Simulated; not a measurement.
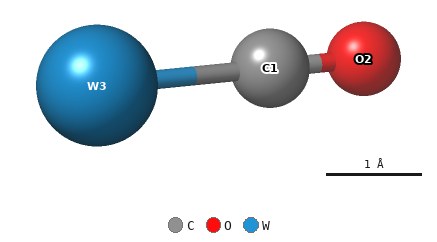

Figure 1. The structure as given in the input (ball-and-stick view, seen at a tilt; atoms are numbered from 1 in the order of the input). Sticks mark near contacts.

**COW (charge +1): geometry relaxation**

COW, charge +1, multiplicity 2, computed with UKS PBE-D4/def2-SVP.

The geometry comes from this level: GFN2-xTB. Figures and captions count atoms from 1; the log counts them from 0 in places.

The input:
```yaml
crystal:
  periodic: [false, false, false]
  atoms:
    - { symbol: C, position_ang: [0.0, 0.0, -0.3121] }
    - { symbol: O, position_ang: [0.0, 0.0, -1.41839] }
    - { symbol: W, position_ang: [0.0, 0.0, 1.73048] }
magnetization:
  spin_polarized: true
  initial_magnetization: 1
total_charge: 1
basis:
  gaussian: { orbitals: def2-SVP }
hamiltonian:
  xc: pbe
  dispersion: d4
relax:
  f_tol: 0.03
  max_steps: 200
```

Run on 4 threads of Arm Neoverse V2, 24 GiB of memory available, shared host.

Launched with:
```bash
dft run input.yaml --threads 4 --pin off --max-ram 10240MiB --backend cpu --events-out ev --progress --plain --runs-dir out
```

Log:
```
The last accepted step is kept in [file] (removed where the run ends without a failure and the disk answers)
Engine: dft, aarch64-unknown-linux-gnu
Functional definition: PBE
  parameter kappa = 0.804
  parameter beta = 0.06672455060314922
  exchange = pbe_x(kappa = kappa, mu = beta*pi^2/3)
  correlation = pbe_c(beta = beta)
608 factors; their error is unknown
mean field evaluation 1: about -4814.2449 eV, gradient 1.2e2 eV
mean field evaluation 2: about -3909.4466 eV, gradient 2.0e2 eV
mean field evaluation 4: about -4770.6921 eV, gradient 1.3e2 eV
mean field evaluation 8: about -4891.4323 eV, gradient 1.3e0 eV
mean field evaluation 16: about -4892.7822 eV, gradient 1.3e-3 eV
mean field evaluation 32: about -4891.4323 eV, gradient 1.3e0 eV
mean field evaluation 64: about -4891.2991 eV, gradient 1.6e0 eV
mean field evaluation 96: about -4892.5095 eV, gradient 2.6e-6 eV
mean field evaluation 128: about -4892.6757 eV, gradient 6.5e-2 eV
mean field evaluation 160: about -4891.8705 eV, gradient 6.7e0 eV
mean field evaluation 192: about -4892.5928 eV, gradient 7.2e-1 eV
mean field evaluation 224: about -4892.4735 eV, gradient 5.4e-1 eV
mean field evaluation 256: about -4892.2930 eV, gradient 3.4e-1 eV
mean field evaluation 288: about -4892.7858 eV, gradient 3.7e-2 eV
mean field -4892.81969679 eV, -179.8078073846 hartree, gradient 5.8e-6 eV, S^2 2.484126; 22 other end points of the search recorded, 0 dependent functions left out
the calculation of the forces begins
reference -4892.81973105 eV, -179.8078086437 hartree; 14, 13 occupied and 46, 47 virtual orbitals, 608 factors
WARN: the results are in doubt because the forces break the atoms' symmetry
relax step   1: F+E_penalty+E_count = -4892.86974496 eV  Δ(F+E_penalty+E_count) = +0.000e0 eV  max|allowed force component| = 6.569e0 eV/Å  Δτ_max = 0.0000 Å  (1160 SCF iters, accepted)
these checks for a lower state are left out or cut short: starts, cluster_reference, orbital_swaps, neighbouring_geometries, increment
608 factors; their error is unknown
mean field evaluation 320: about -4892.9825 eV, gradient 2.0e-1 eV
mean field evaluation 352: about -4892.9782 eV, gradient 4.5e-1 eV
mean field -4892.98337122 eV, -179.8138223089 hartree, gradient 9.0e-11 eV, S^2 2.434258; 2 other end points of the search recorded, 0 dependent functions left out
the calculation of the forces begins
reference -4892.98340558 eV, -179.8138235717 hartree; 14, 13 occupied and 46, 47 virtual orbitals, 608 factors
WARN: the results are in doubt because the forces break the atoms' symmetry
relax step   2: F+E_penalty+E_count = -4893.03342697 eV  Δ(F+E_penalty+E_count) = -1.637e-1 eV  max|allowed force component| = 7.978e-1 eV/Å  Δτ_max = 0.0333 Å  (469 SCF iters, accepted)
these checks for a lower state are left out or cut short: starts, cluster_reference, orbital_swaps, neighbouring_geometries, increment
608 factors; their error is unknown
mean field evaluation 384: about -4892.9896 eV, gradient 9.1e-5 eV
mean field -4892.98959645 eV, -179.8140510820 hartree, gradient 6.2e-10 eV, S^2 2.417945; 1 other end points of the search recorded, 0 dependent functions left out
the calculation of the forces begins
reference -4892.98963086 eV, -179.8140523465 hartree; 14, 13 occupied and 46, 47 virtual orbitals, 608 factors
relax step   3: F+E_penalty+E_count = -4893.03971443 eV  Δ(F+E_penalty+E_count) = -6.287e-3 eV  max|allowed force component| = 2.665e-1 eV/Å  Δτ_max = 0.0122 Å  (342 SCF iters, accepted)
these checks for a lower state are left out or cut short: starts, cluster_reference, orbital_swaps, neighbouring_geometries, increment
608 factors; their error is unknown
mean field evaluation 416: about -4892.9901 eV, gradient 9.4e-2 eV
mean field evaluation 448: about -4892.9645 eV, gradient 1.9e-10 eV
mean field -4892.99013221 eV, -179.8140707707 hartree, gradient 1.2e-10 eV, S^2 2.411889; 1 other end points of the search recorded, 0 dependent functions left out
the calculation of the forces begins
reference -4892.99016663 eV, -179.8140720359 hartree; 14, 13 occupied and 46, 47 virtual orbitals, 608 factors
relax step   4: F+E_penalty+E_count = -4893.04026831 eV  Δ(F+E_penalty+E_count) = -5.539e-4 eV  max|allowed force component| = 3.356e-2 eV/Å  Δτ_max = 0.0038 Å  (302 SCF iters, accepted)
these checks for a lower state are left out or cut short: starts, cluster_reference, orbital_swaps, neighbouring_geometries, increment
608 factors; their error is unknown
mean field -4892.99014589 eV, -179.8140712736 hartree, gradient 4.7e-11 eV, S^2 2.411784; 1 other end points of the search recorded, 0 dependent functions left out
the calculation of the forces begins
reference -4892.99018032 eV, -179.8140725388 hartree; 14, 13 occupied and 46, 47 virtual orbitals, 608 factors
relax step   5: F+E_penalty+E_count = -4893.04028397 eV  Δ(F+E_penalty+E_count) = -1.565e-5 eV  max|allowed force component| = 7.974e-3 eV/Å  Δτ_max = 0.0007 Å  (178 SCF iters, accepted)
these checks for a lower state are left out or cut short: starts, cluster_reference, orbital_swaps, neighbouring_geometries, increment
608 factors; their error is unknown
mean field evaluation 480: about -4892.9902 eV, gradient 2.1e-5 eV
mean field -4892.99015400 eV, -179.8140715716 hartree, gradient 2.6e-10 eV, S^2 2.411923; 1 other end points of the search recorded, 0 dependent functions left out
the calculation of the forces begins
reference -4892.99018843 eV, -179.8140728368 hartree; 14, 13 occupied and 46, 47 virtual orbitals, 608 factors
relax step   6: F+E_penalty+E_count = -4893.04029151 eV  Δ(F+E_penalty+E_count) = -7.548e-6 eV  max|allowed force component| = 5.999e-3 eV/Å  Δτ_max = 0.0009 Å  (310 SCF iters, accepted)
these checks for a lower state are left out or cut short: starts, cluster_reference, orbital_swaps, neighbouring_geometries, increment
608 factors; their error is unknown
mean field evaluation 512: about -4892.9902 eV, gradient 3.1e-5 eV
mean field -4892.99015521 eV, -179.8140716161 hartree, gradient 4.6e-10 eV, S^2 2.411951; 1 other end points of the search recorded, 0 dependent functions left out
the calculation of the forces begins
reference -4892.99018964 eV, -179.8140728813 hartree; 14, 13 occupied and 46, 47 virtual orbitals, 608 factors
relax step   7: F+E_penalty+E_count = -4893.04029238 eV  Δ(F+E_penalty+E_count) = -8.700e-7 eV  max|allowed force component| = 2.408e-4 eV/Å  Δτ_max = 0.0004 Å  (265 SCF iters, accepted)
608 factors; their error is unknown
mean field evaluation 544: about -4884.1150 eV, gradient 2.9e1 eV
mean field evaluation 576: about -4892.5062 eV, gradient 4.3e-2 eV
mean field evaluation 608: about -4892.9641 eV, gradient 3.9e-2 eV
mean field evaluation 640: about -4892.9643 eV, gradient 1.4e-2 eV
mean field evaluation 672: about -4892.7713 eV, gradient 8.1e-1 eV
mean field evaluation 704: about -4892.9643 eV, gradient 1.6e-2 eV
```

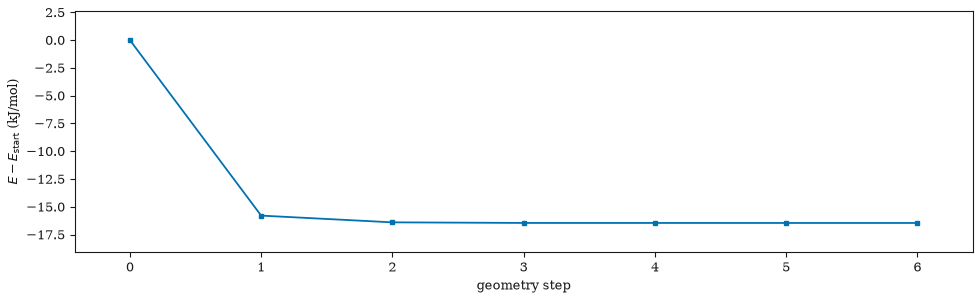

Figure 2. Progress of the relaxation, step by step (the first geometry is step 0 here and step 1 in the log).

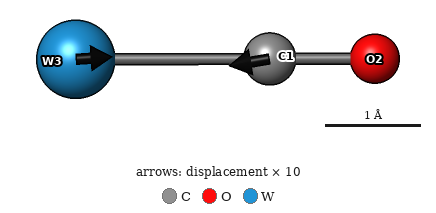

Figure 3. The starting structure with the displacements as black arrows, magnified 10 times (ball-and-stick view, seen at a tilt). The two geometries are laid on each other by the best rigid fit. The largest move after the best rigid fit is that of C1, 0.044 Å. Largest moves by element: C 0.044 Å, W 0.039 Å, O 0.007 Å. Among the contacts that change: C1–W3 2.043 → 1.960 Å, C1–O2 1.106 → 1.155 Å. Over 6 geometry steps the energy falls by 16.5 kJ/mol. The largest force component goes from 6.6 to 0.00024 eV/Å. (Atoms are counted from 1 in the order of the input.)

```
mean field -4892.99015521 eV, -179.8140716161 hartree, gradient 6.3e-10 eV, S^2 2.411951; 8 other end points of the search recorded, 0 dependent functions left out
the calculation of the forces begins
reference -4892.99018964 eV, -179.8140728813 hartree; 14, 13 occupied and 46, 47 virtual orbitals, 608 factors
Total energy: -4893.04032681 eV, -179.8159153885 hartree
Atom 0 at    -0.007358     0.000024    -0.268314 Å, force     0.000001    -0.000000     0.000239 eV/Å
Atom 1 at     0.004781    -0.000015    -1.422973 Å, force     0.000001    -0.000000    -0.000241 eV/Å
Atom 2 at     0.002577    -0.000008     1.691277 Å, force    -0.000001     0.000000     0.000001 eV/Å
Dipole moment:     0.002283    -0.000007     0.423300 e Å
```

Trajectory as extended XYZ (Å, eV, eV/Å), 7 frames, from step=1 to step=7:
```
3
Properties=species:S:1:pos:R:3:forces:R:3 step=1 energy=-4892.86974
C     0.0000    0.0000   -0.3121   -0.0314   0.0000   6.5692
O     0.0000    0.0000   -1.4184    0.0204   0.0000  -5.5979
W     0.0000    0.0000    1.7305    0.0110   0.0000  -0.9713
3
Properties=species:S:1:pos:R:3:forces:R:3 step=2 energy=-4893.03343
C    -0.0020    0.0000   -0.2788   -0.0284   0.0011   0.7978
O     0.0013    0.0000   -1.4285    0.0188  -0.0007  -0.3682
W     0.0007    0.0000    1.7073    0.0096  -0.0004  -0.4296
3
Properties=species:S:1:pos:R:3:forces:R:3 step=3 energy=-4893.03971
C    -0.0037    0.0000   -0.2712   -0.0222   0.0001   0.2665
O     0.0024    0.0000   -1.4240    0.0144  -0.0001  -0.1576
W     0.0013    0.0000    1.6951    0.0077   0.0000  -0.1089
3
Properties=species:S:1:pos:R:3:forces:R:3 step=4 energy=-4893.04027
C    -0.0054    0.0000   -0.2682   -0.0121   0.0000  -0.0318
O     0.0035    0.0000   -1.4232    0.0075   0.0000   0.0336
W     0.0019    0.0000    1.6914    0.0046   0.0000  -0.0017
3
Properties=species:S:1:pos:R:3:forces:R:3 step=5 energy=-4893.04028
C    -0.0061    0.0000   -0.2682   -0.0080   0.0000   0.0005
O     0.0040    0.0000   -1.4229    0.0050   0.0000  -0.0056
W     0.0021    0.0000    1.6911    0.0030   0.0000   0.0051
3
Properties=species:S:1:pos:R:3:forces:R:3 step=6 energy=-4893.04029
C    -0.0070    0.0000   -0.2683   -0.0024   0.0000   0.0044
O     0.0045    0.0000   -1.4229    0.0015   0.0000  -0.0060
W     0.0024    0.0000    1.6912    0.0009   0.0000   0.0016
3
Properties=species:S:1:pos:R:3:forces:R:3 step=7 energy=-4893.04029
C    -0.0074    0.0000   -0.2683    0.0000   0.0000   0.0002
O     0.0048    0.0000   -1.4230    0.0000   0.0000  -0.0002
W     0.0026    0.0000    1.6913    0.0000   0.0000   0.0000
```

Key numbers:

```tsv
quantity	value
outcome	converged
total energy	−4893.0403 eV
mean-field energy	−4892.9902 eV
⟨S²⟩	2.412
SCF solution under orbital rotations	stable
largest force (length of the vector) at the end	under 0.001 eV/Å
wall time	68 s (CPU time 4.3 min)
peak memory	0.15 GiB
```

Remarks:

⟨S²⟩ is 2.41 against 0.75 for a pure state: the solution is spin-contaminated.
